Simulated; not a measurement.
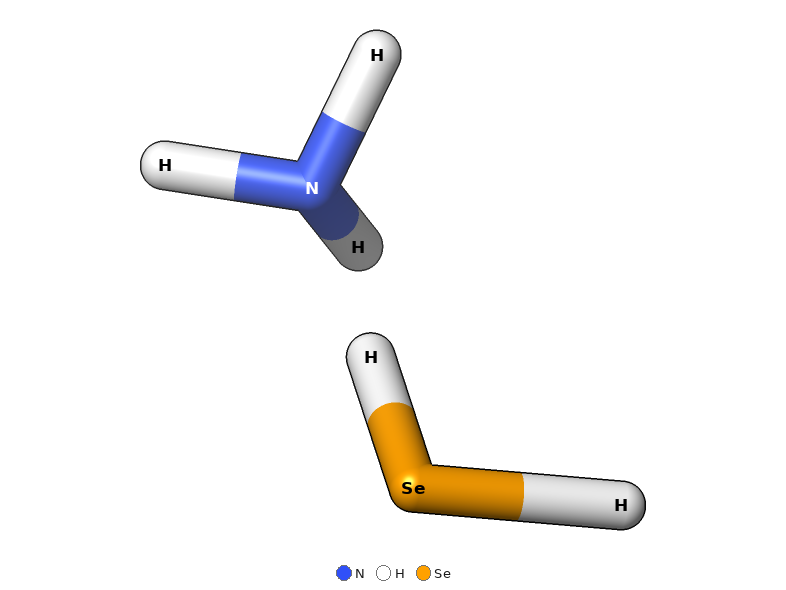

Geometry: a pair of rigid molecules at a changed separation. Properties computed with RKS PBE0-D4/def2-TZVPPD.

Give the dispersion correction at this level.

Answer. −5.5 kJ/mol.

Run time: the PBE0-D4/def2-TZVPPD run behind this (7 atoms in its input) took 1.4 s (wall time) on 2 threads (processor not recorded). The program was a development build.
